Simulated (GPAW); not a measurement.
VS2 (monolayer), S K edge of atom 8, with 3 V at 2.36 Å (pyramidal). Method: GPAW, PBE, excited-electron core hole (neutral cell), 21-atom cell with 8.4 Å between holes, 3×3×1 k points, dipole transitions, Gaussian full width 0.9 eV up to 4 eV, rising linearly to 3.5 eV at 25 eV.

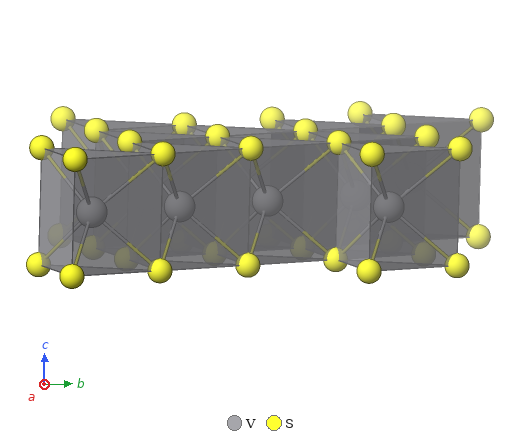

The structure (vanadium grey, sulfur yellow). Some periodic images of atoms are drawn too.

```xyz
21
Lattice="-7.9250 2.7453 0.0000 1.5850 -8.2359 0.0000 0.0000 0.0000 12.5700" Properties=species:S:1:pos:R:3
V     0.0000    0.0000    6.2850
V    -3.1700    0.0000    6.2850
V    -6.3400    0.0000    6.2850
V    -1.5850   -2.7453    6.2850
V    -4.7550   -2.7453    6.2850
V     0.0000   -5.4906    6.2850
V    -3.1700   -5.4906    6.2850
S    -4.7550   -4.5755    7.7700
S     0.0000   -7.3208    7.7700
S    -4.7550    0.9151    7.7700
S     0.0000   -1.8302    7.7700
S    -3.1700   -1.8302    7.7700
S    -6.3400   -1.8302    7.7700
S    -1.5850   -4.5755    7.7700
S    -4.7550   -4.5755    4.8000
S     0.0000   -7.3208    4.8000
S    -4.7550    0.9151    4.8000
S     0.0000   -1.8302    4.8000
S    -3.1700   -1.8302    4.8000
S    -6.3400   -1.8302    4.8000
S    -1.5850   -4.5755    4.8000
```

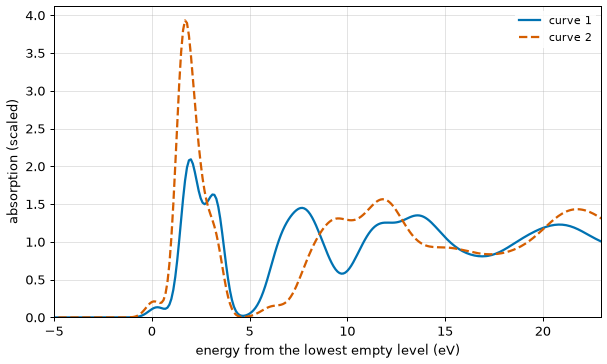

Energy from the lowest empty level; a common scale on which the isotropic spectrum has a mean of 1 over the first 20 eV.

Q: The curves are for the electric vector along different Cartesian axes of the cell as given, for this one atom. Which is which?

Curve 1: along z, main maxima 2.0 eV (2.09), 3.1 eV (1.63) and 7.7 eV (1.45). Curve 2: along x (the other in-plane axis gives the same curve within 3 %), main maxima 1.7 eV (3.93), 11.8 eV (1.57) and 21.8 eV (1.43). A K edge sees empty p states; the first features are S p mixed into the empty d states of the V neighbours, and the broad ones above probably into the cations' higher empty bands. Each direction probes the empty orbitals that point along it. The run has no spin polarisation, although V can carry a moment. The primitive cell holds an odd number of electrons, so a spin-paired run has to come out metallic; that is right for a metal, but some such compounds are magnetic or distorted insulators.

Run times and hardware (GPAW, PBE, VS2, 21 atoms, k-mesh 2×2×1, cutoff 400 eV), all on 4 MPI ranks of Arm Neoverse V1, shared host:

| run | spectrum's k-mesh | empty bands | core hole | wall time |
| --- | --- | --- | --- | --- |
| SCF | – | – | – | 77 s |
| core-level spectrum | 3×3×1 | 249 | XCH | 5.2 min |

[Banner, clock and machine lines of the logs are left out without a mark of their own.]

[Logs are printed without paths, hosts, clocks, repeated set-up lines and the standing remarks that a program may print on its own settings, such as how far it seeks lower states.]

[Hosts, paths, dates, database ids (printed as entryN), source tags and the programs' standing remarks are cut or masked in the printed files.]

[Lists of maxima count a maximum above −3 eV only where it reaches 4 % of the highest in the window and stands out from its surroundings by 2 % of it (1.5 % where it reaches 55 %); shoulders and weaker maxima are passed over, and of the rest the first, up to two pre-edge ones and the few strongest are named.]
